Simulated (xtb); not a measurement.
**Geometry relaxation of C₃H₅NSSi (part 1 of 3)**

- system: C₃H₅NSSi
- method: GFN2-xTB (xtb 6.7.1)

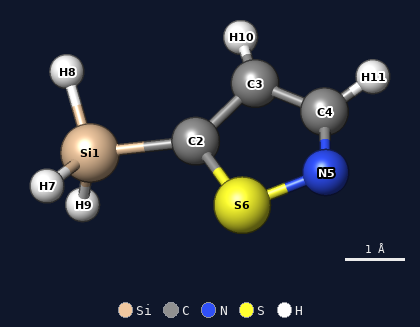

*The input geometry (ball-and-stick view, seen at a tilt; atoms are numbered from 1 in the order of the input).*

### Input file (input.xyz)
```
11
C3H5NSSi
Si    -1.29672    -0.24723     1.53143
C     -0.24684     0.11705     0.00450
C      1.03182    -0.43636    -0.42779
C      1.37480     0.35572    -1.55111
N      0.58969     1.26987    -2.04586
S     -0.62084     1.32153    -1.12054
H     -2.65594    -0.04797     1.19358
H     -0.94274    -1.65001     1.84905
H     -0.96139     0.63147     2.65426
H      1.53167    -1.19740     0.18036
H      2.20527     0.07514    -2.06893
```

Machine: 1 thread of Intel Xeon @ 2.50GHz (Skylake/Cascade Lake), 189 GiB of memory available, shared host.

Command:
```bash
xtb input.xyz --gfn 2 -c 0 --ohess crude > xtb.out 2> xtb.err
```

### Log
```
* xtb version 6.7.1
   ID    Z sym.   atoms
    1   14 Si     1
    2    6 C      2-4
    3    7 N      5
    4   16 S      6
    5    1 H      7-11

           -------------------------------------------------
          |                Calculation Setup                |
           -------------------------------------------------

          program call               : xtb input.xyz --gfn 2 -c 0 --ohess crude
          coordinate file            : input.xyz
          omp threads                :                     1

           -------------------------------------------------
          |                 G F N 2 - x T B                 |
           -------------------------------------------------

      * Hamiltonian:
        H0-scaling (s, p, d)           1.850000    2.230000    2.230000
        zeta-weighting                 0.500000
      * Dispersion:
        s8                             2.700000
        a1                             0.520000
        a2                             5.000000
        s9                             5.000000
      * Repulsion:
        kExp                           1.500000    1.000000
        rExp                           1.000000
      * Coulomb:
        alpha                          2.000000
        third order                    shell-resolved
        anisotropic                    true
        a3                             3.000000
        a5                             4.000000
        cn-shift                       1.200000
        cn-exp                         4.000000
        max-rad                        5.000000

          ...................................................
          :                      SETUP                      :
          :.................................................:
          :  # basis functions                  41          :
          :  # atomic orbitals                  39          :
          :  # shells                           19          :
          :  # electrons                        32          :
          :  max. iterations                   250          :
          :  Hamiltonian                  GFN2-xTB          :
          :  restarted?                      false          :
          :  GBSA solvation                  false          :
          :  PC potential                    false          :
          :  electronic temp.          300.0000000     K    :
          :  accuracy                    1.0000000          :
          :  -> integral cutoff          0.2500000E+02      :
          :  -> integral neglect         0.1000000E-07      :
          :  -> SCF convergence          0.1000000E-05 Eh   :
          :  -> wf. convergence          0.1000000E-03 e    :
          :  Broyden damping             0.4000000          :
          :  net charge                          0          :
          :  unpaired electrons                  0          :
          ...................................................

 iter      E             dE          RMSdq      gap      omega  full diag
   1    -16.9502132 -0.169502E+02  0.542E+00    3.67       0.0  T
   2    -17.0224586 -0.722454E-01  0.282E+00    3.45       1.0  T
   3    -17.0251472 -0.268861E-02  0.194E+00    3.58       1.0  T
   4    -17.0331485 -0.800138E-02  0.986E-01    3.64       1.0  T
   5    -17.0322092  0.939351E-03  0.776E-01    3.57       1.0  T
   6    -17.0334028 -0.119357E-02  0.350E-01    3.63       1.0  T
   7    -17.0340187 -0.615913E-03  0.104E-01    3.61       1.0  T
   8    -17.0340373 -0.186053E-04  0.559E-02    3.60       1.0  T
   9    -17.0340406 -0.334766E-05  0.121E-02    3.60       2.5  T
  10    -17.0340409 -0.262082E-06  0.100E-02    3.60       3.0  T
  11    -17.0340410 -0.103460E-06  0.252E-03    3.60      12.0  T
  12    -17.0340410 -0.303553E-08  0.111E-03    3.60      27.2  T
  13    -17.0340410 -0.219073E-08  0.226E-04    3.60     133.4  T
  14    -17.0340410 -0.591953E-10  0.544E-05    3.60     554.5  T

   *** convergence criteria satisfied after 14 iterations ***

         #    Occupation            Energy/Eh            Energy/eV
      -------------------------------------------------------------
         1        2.0000           -0.7470840             -20.3292
       ...           ...                  ...                  ...
        10        2.0000           -0.4515005             -12.2860
        11        2.0000           -0.4432900             -12.0625
        12        2.0000           -0.4413670             -12.0102
        13        2.0000           -0.4208315             -11.4514
        14        2.0000           -0.4079687             -11.1014
        15        2.0000           -0.4066312             -11.0650
        16        2.0000           -0.3987648             -10.8509 (HOMO)
        17                         -0.2663057              -7.2465 (LUMO)
        18                         -0.2025677              -5.5121
        19                         -0.1956210              -5.3231
        20                         -0.1870874              -5.0909
        21                         -0.1756507              -4.7797
       ...                                ...                  ...
        39                          0.8703087              23.6823
      -------------------------------------------------------------
                  HL-Gap            0.1324591 Eh            3.6044 eV
             Fermi-level           -0.3325352 Eh           -9.0487 eV

 SCC (total)                   0 d,  0 h,  0 min,  0.024 sec
 SCC setup                      ...        0 min,  0.000 sec (  0.694%)
 Dispersion                     ...        0 min,  0.000 sec (  0.444%)
 classical contributions        ...        0 min,  0.000 sec (  0.141%)
 integral evaluation            ...        0 min,  0.003 sec ( 12.995%)
 iterations                     ...        0 min,  0.013 sec ( 55.825%)
 molecular gradient             ...        0 min,  0.007 sec ( 28.851%)
 printout                       ...        0 min,  0.000 sec (  0.892%)

         :::::::::::::::::::::::::::::::::::::::::::::::::::::
         ::                     SUMMARY                     ::
         :::::::::::::::::::::::::::::::::::::::::::::::::::::
         :: total energy             -16.818776437381 Eh    ::
         :: gradient norm              0.163170226550 Eh/a0 ::
         :: HOMO-LUMO gap              3.604395470042 eV    ::
         ::.................................................::
         :: SCC energy               -17.034033095487 Eh    ::
         :: -> isotropic ES            0.018363699891 Eh    ::
         :: -> anisotropic ES          0.003604994745 Eh    ::
         :: -> anisotropic XC          0.010397461290 Eh    ::
         :: -> dispersion             -0.009250300400 Eh    ::
         :: repulsion energy           0.215256658106 Eh    ::
         :: add. restraining           0.000000000000 Eh    ::
         :: total charge              -0.000000000000 e     ::
         :::::::::::::::::::::::::::::::::::::::::::::::::::::

      -----------------------------------------------------------
     |                   =====================                   |
     |                        A N C O P T                        |
     |                   =====================                   |
     |               Approximate Normal Coordinate               |
     |                Rational Function Optimizer                |
      -----------------------------------------------------------
      -----------------------------------------------------------
     |                   =====================                   |
     |                        A N C O P T                        |
     |                   =====================                   |
     |               Approximate Normal Coordinate               |
     |                Rational Function Optimizer                |
      -----------------------------------------------------------

          ...................................................
          :                      SETUP                      :
          :.................................................:
          :   optimization level             crude          :
          :   max. optcycles                   200          :
          :   ANC micro-cycles                  20          :
          :   degrees of freedom                27          :
          :.................................................:
          :   RF solver                   davidson          :
          :   write xtbopt.log                true          :
          :   linear?                        false          :
          :   energy convergence         0.5000000E-03 Eh   :
          :   grad. convergence          0.1000000E-01 Eh/α :
          :   maxmium RF displ.          1.0000000          :
          :   Hlow (freq-cutoff)         0.1000000E-01      :
          :   Hmax (freq-cutoff)         5.0000000          :
          :   S6 in model hess.         20.0000000          :
          ...................................................

generating ANC from exact Hessian ...
Using Lindh-Hessian (1995)
 Shifting diagonal of input Hessian by    7.8476827199190791E-003
 Lowest  eigenvalues of input Hessian
    0.000000    0.000000    0.000000    0.000000    0.000000    0.000000
    0.010000    0.012687    0.014917    0.022602    0.024949    0.028379
    0.038034    0.044408    0.060411    0.077314    0.111657    0.128442
 Highest eigenvalues
    1.010738    1.311996    1.483216    1.677346    2.039740    2.312383

........................................................................
.............................. CYCLE    1 ..............................
........................................................................

 iter      E             dE          RMSdq      gap      omega  full diag
   1    -17.0340410 -0.170340E+02  0.280E-05    3.60       0.0  T
   2    -17.0340410 -0.318678E-11  0.923E-06    3.60    3266.6  T
   3    -17.0340410 -0.255795E-12  0.556E-06    3.60    5425.4  T
     SCC iter.                  ...        0 min,  0.004 sec
     gradient                   ...        0 min,  0.007 sec
 * total energy  :   -16.8187764 Eh     change       -0.4991563E-11 Eh
   gradient norm :     0.1631701 Eh/α   predicted     0.0000000E+00 (-100.00%)
   displ. norm   :     0.2755356 α      lambda       -0.3190119E-01
   maximum displ.:     0.1499585 α      in ANC's #15, #17, #13, ...

........................................................................
.............................. CYCLE    2 ..............................
........................................................................

 iter      E             dE          RMSdq      gap      omega  full diag
   1    -17.0483960 -0.170484E+02  0.795E-01    3.63       0.0  T
   2    -17.0487641 -0.368055E-03  0.560E-01    3.60       1.0  T
   3    -17.0486906  0.734278E-04  0.302E-01    3.63       1.0  T
   4    -17.0491083 -0.417699E-03  0.913E-02    3.61       1.0  T
   5    -17.0491415 -0.332007E-04  0.496E-02    3.62       1.0  T
   6    -17.0491511 -0.960633E-05  0.118E-02    3.62       2.6  T
   7    -17.0491514 -0.232827E-06  0.693E-03    3.62       4.4  T
   8    -17.0491514 -0.279355E-07  0.885E-04    3.62      34.1  T
   9    -17.0491514 -0.556554E-09  0.416E-04    3.62      72.5  T
     SCC iter.                  ...        0 min,  0.009 sec
     gradient                   ...        0 min,  0.007 sec
 * total energy  :   -16.8411941 Eh     change       -0.2241762E-01 Eh
   gradient norm :     0.0813032 Eh/α   predicted    -0.1716157E-01 ( -23.45%)
   displ. norm   :     0.2150722 α      lambda       -0.1101632E-01
   maximum displ.:     0.0885934 α      in ANC's #17, #15, #7, ...

........................................................................
.............................. CYCLE    3 ..............................
........................................................................

 iter      E             dE          RMSdq      gap      omega  full diag
   1    -17.0548990 -0.170549E+02  0.683E-01    3.57       0.0  T
   2    -17.0551749 -0.275956E-03  0.452E-01    3.50       1.0  T
   3    -17.0551145  0.603852E-04  0.254E-01    3.57       1.0  T
   4    -17.0553760 -0.261411E-03  0.769E-02    3.53       1.0  T
   5    -17.0553868 -0.108609E-04  0.456E-02    3.53       1.0  T
   6    -17.0553969 -0.100470E-04  0.123E-02    3.53       2.4  T
   7    -17.0553970 -0.169363E-06  0.619E-03    3.53       4.9  T
   8    -17.0553971 -0.343657E-07  0.221E-03    3.53      13.7  T
   9    -17.0553971 -0.227258E-07  0.570E-04    3.53      52.9  T
  10    -17.0553971 -0.473793E-09  0.312E-04    3.53      96.6  T
     SCC iter.                  ...        0 min,  0.009 sec
     gradient                   ...        0 min,  0.007 sec
 * total energy  :   -16.8473269 Eh     change       -0.6132849E-02 Eh
   gradient norm :     0.0236634 Eh/α   predicted    -0.5762940E-02 (  -6.03%)
   displ. norm   :     0.0667401 α      lambda       -0.6236129E-03
   maximum displ.:     0.0310527 α      in ANC's #4, #5, #7, ...

........................................................................
.............................. CYCLE    4 ..............................
........................................................................
```

The xtb run behind this (11 atoms in its input) took 1.4 s of wall time on one thread of Intel Xeon at 2.5 GHz (Skylake/Cascade Lake). The machine was shared with other jobs, which can slow a run.
